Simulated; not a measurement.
# C2H6Cl3NSi: molecular dynamics, part 2 of 2

The plan is to follow the molecule's vibrations and see whether its bonds hold. The start is relaxed first. Runs: 250 steps of 1 fs at constant energy, with velocities drawn for 1500 K; 250 steps of 0.25 fs under a Langevin thermostat, set from 1000 K to 3000 K by a schedule. SMILES of the start: CN(C)[Si](Cl)(Cl)Cl.

RKS BHLYP-D4/STO-3G.

## 7. Snapshots as a file

Positions (Å) and forces (eV/Å):

```xyz
13
time_fs=31.0 T=539 dE=1.3966
Si    0.002   -0.111    0.053   -0.941    1.002    0.865
N    -0.076    0.159    1.788   -4.431   -2.885    1.239
C    -1.203   -0.350    2.814    1.954   -0.071   -1.168
H    -2.243   -0.110    2.474    1.016   -0.169    0.082
H    -1.098   -1.481    3.004   -0.245    1.933   -0.278
H    -0.957    0.224    3.766   -0.636   -0.972   -1.348
C     1.155    0.283    2.509    2.997    1.614   -4.467
H     1.703   -0.626    2.751   -0.125   -0.410    0.787
H     1.763    0.815    1.692    0.137   -0.680    2.236
H     0.978    0.980    3.279    0.311    0.763    1.996
Cl    1.930   -0.089   -0.766   -0.020   -0.484    0.269
Cl   -0.698    1.778   -0.528   -0.395    0.042   -0.643
Cl   -1.205   -1.595   -0.835    0.377    0.316    0.428
13
time_fs=62.0 T=766 dE=1.0809
Si   -0.120    0.002    0.143    1.864   -0.594   -0.606
N     0.034    0.068    1.861    0.496   -0.345   -2.163
C    -1.161   -0.287    2.618   -1.784   -1.467    1.616
H    -2.033    0.461    2.563    1.663   -1.034   -0.170
H    -1.521   -1.300    2.266   -0.116    1.167    0.333
H    -0.919   -0.453    3.699   -0.066    0.524   -0.933
C     1.375    0.155    2.473   -0.994   -1.465    5.921
H     2.136   -0.680    2.554   -1.512    0.159   -1.311
H     1.893    1.012    2.182    1.178    2.089   -1.222
H     1.156    0.325    3.615    0.429   -0.137   -2.578
Cl    1.830   -0.115   -0.680   -0.270   -0.148    0.428
Cl   -0.741    1.800   -0.643   -0.846    0.575   -0.144
Cl   -1.114   -1.611   -0.826   -0.042    0.676    0.828
13
time_fs=94.0 T=877 dE=0.9188
Si   -0.038    0.125    0.082    0.060   -0.386   -0.329
N     0.072   -0.234    1.738    2.263    1.057   -0.462
C    -1.113   -0.277    2.551   -0.082   -0.473   -0.675
H    -1.470    0.682    2.832   -0.513    1.563    0.868
H    -1.821   -0.699    1.880   -1.726   -0.913   -0.134
H    -0.948   -0.902    3.412   -0.153   -0.470    0.639
C     1.355   -0.029    2.490   -0.827    3.498   -2.805
H     2.083   -0.738    2.116    0.803    0.123   -0.016
H     1.672    1.104    2.436   -0.124   -2.884    0.172
H     1.054   -0.246    3.456    0.063   -0.619    3.039
Cl    1.890   -0.189   -0.589    0.607    0.504   -0.426
Cl   -0.939    1.863   -0.774    0.493   -0.688    0.644
Cl   -1.060   -1.514   -0.651   -0.862   -0.313   -0.516
13
time_fs=125.0 T=707 dE=1.1440
Si    0.073    0.088    0.017   -0.543   -0.111    0.201
N     0.082   -0.154    1.715   -4.971   -0.026    0.865
C    -1.210   -0.226    2.585    1.132    0.267   -2.845
H    -1.176    0.488    3.367    0.453    1.256    1.192
H    -2.092    0.000    2.006   -0.374    0.300   -0.761
H    -1.425   -1.177    3.033    0.645   -1.276    0.220
C     1.226   -0.115    2.517    4.717   -1.587    0.780
H     2.039   -0.263    1.824    0.948   -0.299   -0.318
H     1.526    0.795    2.977   -0.629    1.803    0.998
H     1.423   -0.909    3.283   -1.306    0.344   -0.665
Cl    2.115   -0.148   -0.628   -1.581    0.403    0.135
Cl   -1.040    1.798   -0.768    1.286   -1.049    0.672
Cl   -1.193   -1.474   -0.589    0.223   -0.025   -0.473
13
time_fs=156.0 T=810 dE=0.9967
Si    0.068   -0.036    0.018    0.998   -0.596    2.631
N     0.175    0.244    1.776   -1.702   -0.691   -2.445
C    -1.171   -0.062    2.334    0.965    1.322    2.225
H    -1.062    0.249    3.415   -0.961   -0.480   -1.212
H    -1.943    0.553    1.826    0.273   -0.604    0.334
H    -1.355   -1.133    2.285   -0.760   -0.365    0.071
C     1.290   -0.186    2.649    0.411   -1.426   -3.963
H     2.127    0.331    2.143    0.469   -0.599    1.230
H     1.023    0.188    3.586    0.180    0.845    2.483
H     1.430   -1.306    2.672    0.087    1.181    0.193
Cl    2.009   -0.012   -0.646    0.609   -0.411   -0.578
Cl   -0.894    1.578   -0.650   -1.098    2.541   -1.076
Cl   -1.297   -1.479   -0.657    0.529   -0.716    0.107
13
time_fs=188.0 T=655 dE=1.2333
Si    0.053   -0.068    0.132   -0.507    1.191   -1.227
N     0.040    0.216    1.843    7.411   -1.198   -1.743
C    -1.214    0.144    2.401   -6.238   -2.511    1.579
H    -1.238    0.353    3.460    0.345    0.288    0.663
H    -1.923    0.857    1.922    0.564   -0.314    0.147
H    -1.698   -0.906    2.287    0.632    1.809    0.323
C     1.301   -0.309    2.621   -2.606    1.846    3.073
H     2.143    0.356    2.561    0.392    1.113   -0.788
H     1.140   -0.365    3.767   -0.540    0.112   -2.402
H     1.684   -1.253    2.350    0.023   -2.034   -1.037
Cl    1.965    0.023   -0.750   -0.404   -0.586    0.554
Cl   -0.842    1.673   -0.669   -0.079   -0.256    0.136
Cl   -1.227   -1.604   -0.675    1.008    0.539    0.722
13
time_fs=219.0 T=707 dE=1.1641
Si    0.001    0.068    0.051   -0.442    0.253    0.322
N    -0.119   -0.166    1.727    1.343    0.669    2.277
C    -1.178    0.292    2.632   -0.254    0.768   -0.427
H    -0.695    0.798    3.491   -0.761   -0.051   -0.334
H    -1.871    0.967    2.127   -0.145    0.273    0.053
H    -1.739   -0.573    2.964   -0.454   -0.375    0.585
C     1.103   -0.453    2.592    1.373   -1.351   -8.803
H     1.802    0.343    2.284    0.552   -0.417    1.133
H     0.930   -0.519    3.588   -0.953   -0.206    3.938
H     1.466   -1.438    2.121    0.140    1.546    1.725
Cl    1.896   -0.075   -0.785    0.343    0.164    0.289
Cl   -0.880    1.837   -0.706    0.073   -0.608    0.343
Cl   -0.954   -1.644   -0.569   -0.818   -0.662   -1.099
13
time_fs=250.0 T=666 dE=1.2129
Si   -0.091    0.119    0.082    1.176   -1.681    0.837
N    -0.040   -0.084    1.824   -3.706    1.797   -1.597
C    -1.183    0.566    2.590    2.870    0.921   -0.322
H    -0.864    1.554    2.946    0.075    0.125    0.189
H    -2.063    0.768    1.995   -0.430   -0.651   -0.531
H    -1.381   -0.020    3.456   -0.711   -0.911    0.953
C     1.121   -0.674    2.438    2.011   -1.322    2.966
H     1.956    0.025    2.488    0.277    0.553    0.349
H     1.142   -1.241    3.478   -1.441    1.860   -2.462
H     1.458   -1.418    1.760    0.629   -1.332   -0.985
Cl    1.845   -0.129   -0.722   -0.025    0.668    0.243
Cl   -0.932    1.896   -0.673   -0.025   -0.758    0.426
Cl   -0.825   -1.743   -0.647   -0.702    0.732   -0.067
```

On run 1: The temperature starts at 1500 K and averages 758 K in the second half, where it ranges from 345 to 1120 K; a mean near half the start is what vibrations about a minimum give, since they share energy equally between motion and strain. The total energy strays from its start by at most 3.74 meV/atom, 4.5 % of the mean kinetic energy, fair for a step of 1 fs. The bonds all hold.

## 8. Run 2

250 steps of 0.25 fs under a Langevin thermostat, set from 1000 K to 3000 K by a schedule, starting from the last frame of an earlier run, with new velocities.

input.yaml reads:

```yaml
crystal:
  periodic: [false, false, false]
  atoms:
    - { symbol: Si, position_ang: [-0.090822, 0.119353, 0.081567] }
    - { symbol: "N", position_ang: [-0.04017, -0.08425, 1.823918] }
    - { symbol: C, position_ang: [-1.182535, 0.565665, 2.589699] }
    - { symbol: H, position_ang: [-0.864307, 1.553804, 2.945903] }
    - { symbol: H, position_ang: [-2.063451, 0.767929, 1.994915] }
    - { symbol: H, position_ang: [-1.381377, -0.0196, 3.456348] }
    - { symbol: C, position_ang: [1.120958, -0.673806, 2.437925] }
    - { symbol: H, position_ang: [1.956138, 0.024606, 2.487568] }
    - { symbol: H, position_ang: [1.142352, -1.241121, 3.478425] }
    - { symbol: H, position_ang: [1.4577, -1.417973, 1.759494] }
    - { symbol: Cl, position_ang: [1.845499, -0.128779, -0.722395] }
    - { symbol: Cl, position_ang: [-0.932076, 1.896202, -0.673178] }
    - { symbol: Cl, position_ang: [-0.824705, -1.742792, -0.647325] }
basis:
  gaussian: { orbitals: STO-3G }
hamiltonian:
  xc: { name: BHLYP }
  dispersion: d4
md:
  timestep: 0.25
  n_steps: 250
  ensemble: nvt_langevin
  temperature: 1000.0
  initial_velocities: maxwell_boltzmann
  seed: 219000
  friction: 0.05
  temperature_schedule:
    - { n_steps: 62, end_temperature: 1000.0 }
    - { n_steps: 188, end_temperature: 3000.0 }
```

Run with:

```sh
dft run input.yaml --threads 1 --pin off --max-ram 2048MiB --backend cpu --events-out ev --progress --plain --runs-dir out
```

Log, shortened:

```text
Warning: RAYON_NUM_THREADS=1 ignored (pool sized by the plan → 1); use --threads N
[...]
Functional definition: BHLYP
[...]
773 factors; integrals over basis functions are off by at most 1.2e-5 eV
[...]
mean field -48565.16914568 eV, -1784.7370474498 hartree, gradient 1.1e-5 eV, S^2 0.000000; 0 other end points of the search recorded, 0 dependent functions left out
[...]
reference -48565.16930947 eV, -1784.7370534690 hartree; 45, 45 occupied and 12, 12 virtual orbitals, 773 factors
md step     0: t =     0.00 fs  T =   923.1 K (target 1000.0 K)  F+E_penalty+E_count = -48565.76847620 eV  E_kin = 1.551120 eV  (23 SCF iters)
[...]
md step    20: t =     5.00 fs  T =   933.1 K (target 1000.0 K)  F+E_penalty+E_count = -48565.73033221 eV  E_kin = 1.567904 eV  (27 SCF iters)
[...]
md step    40: t =    10.00 fs  T =  1036.9 K (target 1000.0 K)  F+E_penalty+E_count = -48565.89683335 eV  E_kin = 1.742448 eV  (27 SCF iters)
[...]
md step    60: t =    15.00 fs  T =   802.8 K (target 1000.0 K)  F+E_penalty+E_count = -48565.52168985 eV  E_kin = 1.348991 eV  (27 SCF iters)
[...]
md step    80: t =    20.00 fs  T =   932.5 K (target 1186.2 K)  F+E_penalty+E_count = -48565.75143367 eV  E_kin = 1.566990 eV  (25 SCF iters)
md step    81: t =    20.25 fs  T =  1006.3 K (target 1196.8 K)  F+E_penalty+E_count = -48565.72918834 eV  E_kin = 1.691034 eV  (25 SCF iters)
```

## 9. The output, continued: dynamics from the last frame of an earlier run

Output, continued, shortened:

```text
md step    82: t =    20.50 fs  T =  1059.6 K (target 1207.4 K)  F+E_penalty+E_count = -48565.70530831 eV  E_kin = 1.780555 eV  (25 SCF iters)
[...]
md step   106: t =    26.50 fs  T =   938.4 K (target 1462.8 K)  F+E_penalty+E_count = -48565.46505171 eV  E_kin = 1.576818 eV  (20 SCF iters, 3 dispersion substeps)
[...]
md step   130: t =    32.50 fs  T =  1266.0 K (target 1718.1 K)  F+E_penalty+E_count = -48565.99238323 eV  E_kin = 2.127339 eV  (27 SCF iters, 3 dispersion substeps)
[...]
md step   154: t =    38.50 fs  T =  1169.0 K (target 1973.4 K)  F+E_penalty+E_count = -48565.40314896 eV  E_kin = 1.964387 eV  (27 SCF iters, 3 dispersion substeps)
[...]
md step   176: t =    44.00 fs  T =  1029.4 K (target 2207.4 K)  F+E_penalty+E_count = -48564.94006857 eV  E_kin = 1.729722 eV  (27 SCF iters, 3 dispersion substeps)
md step   177: t =    44.25 fs  T =  1061.4 K (target 2218.1 K)  F+E_penalty+E_count = -48564.98916671 eV  E_kin = 1.783638 eV  (26 SCF iters, 3 dispersion substeps)
```

## 10. More of the same log: dynamics from the last frame of an earlier run

The log, continued, shortened:

```text
md step   178: t =    44.50 fs  T =  1197.7 K (target 2228.7 K)  F+E_penalty+E_count = -48565.06020565 eV  E_kin = 2.012585 eV  (27 SCF iters, 3 dispersion substeps)
[...]
md step   196: t =    49.00 fs  T =  1708.2 K (target 2420.2 K)  F+E_penalty+E_count = -48565.60408493 eV  E_kin = 2.870430 eV  (27 SCF iters, 3 dispersion substeps)
[...]
md step   214: t =    53.50 fs  T =  1600.5 K (target 2611.7 K)  F+E_penalty+E_count = -48564.03407294 eV  E_kin = 2.689495 eV  (27 SCF iters, 3 dispersion substeps)
[...]
md step   232: t =    58.00 fs  T =  1516.1 K (target 2803.2 K)  F+E_penalty+E_count = -48564.36513767 eV  E_kin = 2.547617 eV  (27 SCF iters, 3 dispersion substeps)
[...]
md step   249: t =    62.25 fs  T =  2439.6 K (target 2984.0 K)  F+E_penalty+E_count = -48564.15480719 eV  E_kin = 4.099505 eV  (26 SCF iters, 3 dispersion substeps)
[...]
Atom 3 at    -0.447299     1.134921     3.557877 Å, force    -1.002064    -0.582532    -1.849195 eV/Å
Atom 4 at    -1.496155     1.360059     2.164370 Å, force    -1.875819     3.758313    -2.884867 eV/Å
Atom 5 at    -1.811412    -0.042913     3.061060 Å, force     3.500399     1.146946    -1.596813 eV/Å
Atom 6 at     1.399216    -0.440118     2.728960 Å, force    -0.237694     0.002742    -1.192726 eV/Å
Atom 7 at     1.878417     0.342147     3.378730 Å, force     0.505235     0.891489    -2.671622 eV/Å
Atom 8 at     1.223934    -0.995206     3.683199 Å, force    -1.910887    -1.543050    -1.710922 eV/Å
Atom 9 at     2.051749    -1.052134     1.978636 Å, force    -0.842970     1.732266     2.184090 eV/Å
Atom 10 at     1.751677    -0.180740    -0.775337 Å, force     1.369216    -0.078133    -0.278866 eV/Å
Atom 11 at    -1.057317     1.675382    -0.691683 Å, force     0.811888    -1.985775     1.181227 eV/Å
Atom 12 at    -1.022917    -1.640590    -0.835670 Å, force    -1.824663    -2.489376    -0.740011 eV/Å
Dipole moment:     0.030806    -0.328686     1.011459 e Å
```

Wall time 11 min (1 thread of Intel Xeon 6975P-C (Granite Rapids), shared host); peak memory 0.18 GiB.

## 11. Frames and traces

The trajectory, every 10 steps (energies from step 0):

```tsv
time (fs)	T (K)	potential energy change (meV/atom)
0.0	923	0.0
2.5	758	11.1
5.0	933	2.9
7.5	975	15.5
10.0	1037	-9.9
12.5	718	7.3
15.0	803	19.0
17.5	957	9.7
20.0	933	1.3
22.5	1249	6.9
25.0	1005	9.2
27.5	999	14.8
30.0	1252	-12.3
32.5	1266	-17.2
35.0	1027	17.8
37.5	1159	34.3
40.0	1421	17.3
42.5	1439	44.3
45.0	1268	43.2
47.5	1405	19.4
50.0	1336	29.3
52.5	1433	120.4
55.0	1667	127.7
57.5	1531	111.8
60.0	2216	79.6
62.5	2322	120.5
```

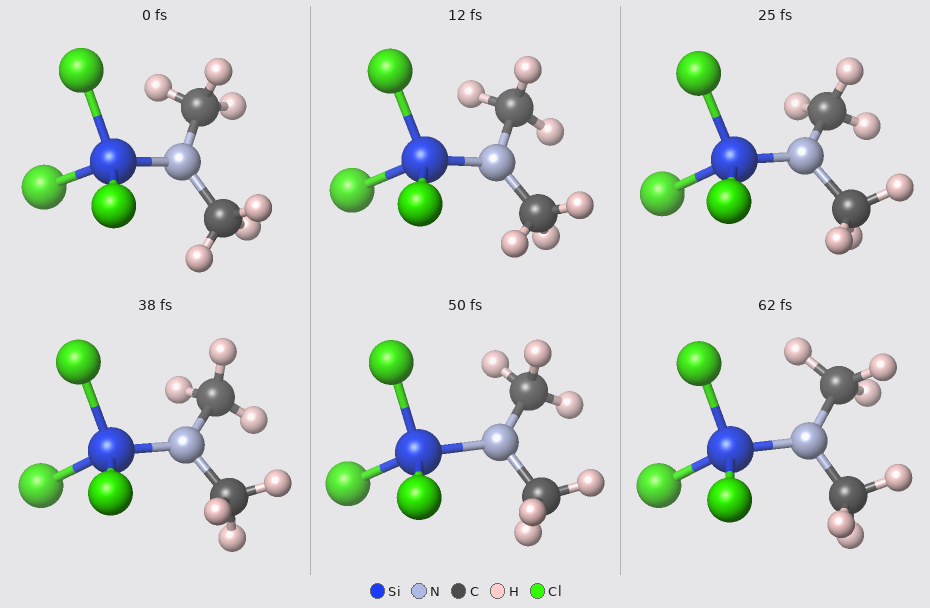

The system at six times, viewed from a chosen angle. Sticks join atoms within a bonding distance in each frame.

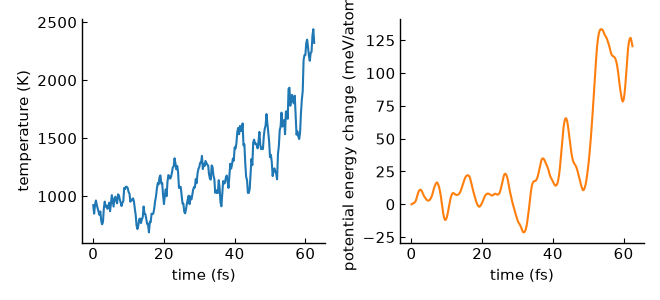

Traces against time; each panel has its own scale.

## 12. Frames from the trajectory

Extended XYZ, with forces in eV/Å:

```xyz
13
time_fs=7.8 T=946 dE=0.1769
Si   -0.060    0.081    0.100   -0.576   -0.656    0.561
N    -0.035   -0.024    1.865   -1.055   -0.009   -2.712
C    -1.122    0.612    2.617    0.251    0.945    3.537
H    -0.601    1.521    3.183   -2.297   -1.846   -1.267
H    -1.900    0.877    1.898    0.084    0.987   -0.051
H    -1.740   -0.025    3.407    2.309    0.996   -1.808
C     1.125   -0.681    2.494   -2.722   -0.922    1.086
H     1.919    0.025    2.593    1.691    0.140   -0.168
H     0.862   -1.083    3.492   -0.095    0.696   -0.179
H     1.229   -1.586    1.915    1.702   -0.343   -0.564
Cl    1.823   -0.105   -0.756    0.537    0.330    0.206
Cl   -0.893    1.905   -0.750    0.329   -1.692    0.943
Cl   -0.873   -1.788   -0.662   -0.156    1.374    0.415
13
time_fs=15.5 T=760 dE=0.2812
Si   -0.034    0.031    0.136   -1.579    0.345   -2.078
N    -0.033    0.031    1.830    2.773   -0.265   -0.819
C    -1.032    0.653    2.656   -2.278   -0.971    2.684
H    -0.841    1.498    3.376    1.522   -1.381   -0.173
H    -1.647    1.219    1.996   -1.856   -0.183   -1.092
H    -1.585   -0.220    3.235    0.745    2.607   -1.336
C     1.097   -0.697    2.545   -0.563    1.530   -3.861
H     2.011   -0.098    2.465   -0.015    0.284    1.022
H     0.637   -0.802    3.478    0.394   -1.005    2.562
H     1.352   -1.602    1.982   -0.497   -0.563    0.647
Cl    1.817   -0.098   -0.796    0.581    0.102    0.365
Cl   -0.888    1.871   -0.793    0.531   -2.138    1.307
Cl   -0.909   -1.818   -0.678    0.243    1.640    0.772
13
time_fs=23.5 T=1232 dE=0.1044
Si   -0.046    0.001    0.131   -0.783   -0.210   -3.296
N     0.080    0.030    1.778   -0.760    1.479    2.486
C    -0.958    0.729    2.659    2.769   -4.997    2.300
H    -0.515    1.238    3.538    0.033    0.149   -0.893
H    -1.607    1.292    2.127   -2.410    3.046   -2.487
H    -1.557   -0.117    3.065    0.064    0.667    0.155
C     1.050   -0.731    2.587    0.940   -2.707    1.741
H     2.022   -0.220    2.787   -0.211   -0.481   -1.464
H     0.733   -0.830    3.638   -1.045    0.404   -0.325
H     1.149   -1.871    2.337    0.280    2.785   -0.465
Cl    1.782   -0.087   -0.839    0.745   -0.125    0.165
Cl   -0.845    1.814   -0.800    0.089   -1.632    1.241
Cl   -0.962   -1.829   -0.686    0.289    1.622    0.842
13
time_fs=31.2 T=1280 dE=-0.2515
Si   -0.068   -0.034    0.072    0.950   -0.677    0.442
N     0.123    0.054    1.794   -1.412    0.469    0.448
C    -0.943    0.750    2.631    2.720    1.917   -4.481
H    -0.314    1.144    3.403   -0.710    0.916    1.341
H    -1.405    1.523    1.961    0.550   -0.202    1.152
H    -1.712    0.116    2.903   -2.059   -2.116    1.551
C     1.036   -0.714    2.697    1.968   -2.096   -1.401
H     2.113   -0.315    2.683   -1.779   -0.410   -0.058
H     0.704   -0.744    3.768   -0.096    0.230   -1.238
H     1.092   -1.796    2.307    0.046    1.681    0.983
Cl    1.795   -0.067   -0.878    0.277   -0.262    0.275
Cl   -0.852    1.730   -0.748   -0.528   -0.321    0.500
Cl   -1.010   -1.796   -0.699    0.073    0.872    0.489
13
time_fs=39.0 T=1238 dE=0.3053
Si   -0.093   -0.075    0.040    1.808   -0.965    1.250
N     0.122    0.082    1.770    1.940   -1.861    1.500
C    -0.937    0.744    2.543    0.476    5.620   -2.974
H    -0.594    1.233    3.432    1.542    0.341    0.862
H    -1.190    1.714    1.858   -0.477   -3.223    2.207
H    -1.773    0.238    2.952   -1.794   -1.658   -0.693
C     1.154   -0.709    2.744   -1.803    2.605   -3.893
H     2.186   -0.320    2.776   -0.476    0.432   -0.356
H     0.690   -0.618    3.691   -0.424   -0.334    1.534
H     1.180   -1.697    2.364    0.139   -1.865   -0.002
Cl    1.804   -0.094   -0.867    0.009   -0.251    0.302
Cl   -0.906    1.646   -0.715   -0.887    0.666   -0.177
Cl   -1.022   -1.802   -0.763   -0.053    0.494    0.439
13
time_fs=47.0 T=1554 dE=0.3253
Si   -0.151   -0.117    0.015    3.233   -0.068    4.069
N     0.147    0.040    1.881   -0.144   -1.119   -3.358
C    -0.929    0.750    2.584   -2.718    2.095   -0.861
H    -0.568    1.233    3.508   -0.260   -1.097    0.275
H    -1.310    1.681    2.024    1.229   -1.545    0.175
H    -1.922    0.180    2.665    1.832    0.281    0.879
C     1.250   -0.625    2.737   -1.895    0.427   -2.841
H     2.084    0.039    2.736    1.355    0.549    0.117
H     0.872   -0.734    3.700   -1.055    0.381    2.594
H     1.558   -1.648    2.515   -0.035   -0.025   -1.228
Cl    1.795   -0.154   -0.798   -0.128   -0.062    0.161
Cl   -0.976    1.608   -0.715   -0.760    0.590   -0.094
Cl   -1.005   -1.798   -0.822   -0.656   -0.408    0.111
13
time_fs=54.8 T=1731 dE=1.6719
Si   -0.120   -0.171    0.052    1.242    3.083    3.851
N     0.154    0.046    1.861    0.521   -1.062   -1.878
C    -0.926    0.775    2.575   -1.483   -3.747   -2.147
H    -0.464    0.952    3.497    0.097    1.689    2.149
H    -1.379    1.595    1.970    0.638   -0.212    0.908
H    -1.668   -0.063    2.713   -0.354    1.755    0.580
C     1.299   -0.566    2.843   -0.094   -1.193   -7.748
H     1.949    0.247    2.602    1.280    1.551    2.769
H     1.078   -1.024    3.840   -0.094    0.981   -0.971
H     1.890   -1.262    2.085   -2.050    0.263    2.557
Cl    1.755   -0.158   -0.771    1.207   -0.035   -0.358
Cl   -1.062    1.638   -0.706    0.408   -1.369    0.807
Cl   -0.992   -1.746   -0.841   -1.318   -1.704   -0.520
13
time_fs=62.5 T=2322 dE=1.5661
Si   -0.084   -0.181    0.119    0.808    4.944    1.616
N     0.201    0.142    1.828    1.206   -2.028    0.836
C    -0.909    0.672    2.607   -0.506   -3.769    7.108
H    -0.447    1.135    3.558   -1.002   -0.583   -1.849
H    -1.496    1.360    2.164   -1.876    3.758   -2.885
H    -1.811   -0.043    3.061    3.500    1.147   -1.597
C     1.399   -0.440    2.729   -0.238    0.003   -1.193
H     1.878    0.342    3.379    0.505    0.891   -2.672
H     1.224   -0.995    3.683   -1.911   -1.543   -1.711
H     2.052   -1.052    1.979   -0.843    1.732    2.184
Cl    1.752   -0.181   -0.775    1.369   -0.078   -0.279
Cl   -1.057    1.675   -0.692    0.812   -1.986    1.181
Cl   -1.023   -1.641   -0.836   -1.825   -2.489   -0.740
```

On run 2: The set-point goes from 1000 to 3000 K in 62 fs, and the last tenth of the run averages 1993 K. Such a rate, of order 10^17 K/s, is far beyond any furnace or quench, and the atoms lag the set-point. The bonding pattern survives the run.

## 13. Summary of results

The summary covers parts 1 to 2.

```
                                 quantity                                    value
                  relaxation of the start                  7 moves, 0.427 eV lower
                            run 1: length                        250 steps of 1 fs
  run 1: temperature, first and last step                           1500 and 666 K
          run 1: temperature, second half           mean 758 K, from 345 to 1120 K
     run 1: potential energy, second half  +83 meV/atom from this run's first step
run 1: largest change of the total energy                            3.74 meV/atom
            run 1: bonds formed or broken                                        0
                            run 2: length                     250 steps of 0.25 fs
  run 2: temperature, first and last step                           923 and 2322 K
          run 2: temperature, second half          mean 1488 K, from 913 to 2440 K
     run 2: potential energy, second half  +56 meV/atom from this run's first step
            run 2: bonds formed or broken                                        0
```

In words: Mean temperatures of the second halves: 758 K, 1488 K. No bond formed or broke in any run. 62 fs on 13 atoms is far too short and small for converged averages. The nuclei move classically, without zero-point motion, which matters most for hydrogen. In so small a basis the energies are only a sketch.
